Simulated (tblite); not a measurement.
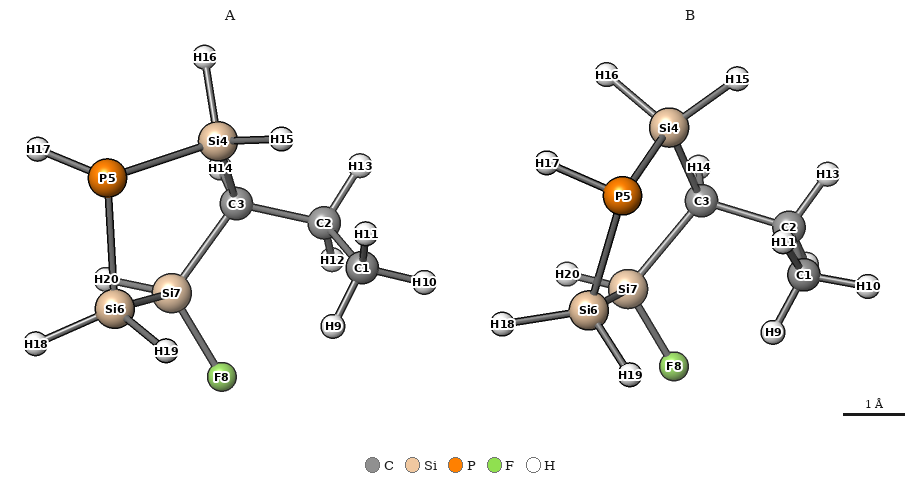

Two geometries of C₃H₁₂FPSi₃, drawn at one scale. One is the start of a relaxation, the other its converged end. Style: ball-and-stick. Shown from a free direction.

All numbers below come from tblite 0.8.0, GFN2-xTB geometry optimisation, gas phase. 

**Which one is relaxed?**

Structure B is the relaxed one. H17 moves most after the best rigid fit: 1.44 Å. By element the largest moves are H 1.44 Å, P 1.06 Å, F 0.51 Å, C 0.43 Å, Si 0.40 Å. Among the contacts that change: C3–Si4 1.817 → 1.924 Å, P5–H17 1.474 → 1.377 Å, Si6–Si7 2.227 → 2.318 Å, C3–Si7 1.840 → 1.916 Å. Among the angles between lasting bonds that change: Si4–P5–H17 109.1° → 95.3°, Si6–Si7–H20 106.0° → 119.4°, Si6–P5–H17 104.1° → 95.5°. Among other motions, torsion angles change about C3–Si4 by about 50°, Si4–P5 by about 45°, P5–Si6 by about 30°. After 141 geometry steps the energy has fallen by 87.2 kJ/mol. The run took 2.8 s on 1 thread of Arm Neoverse N1 (shared host).
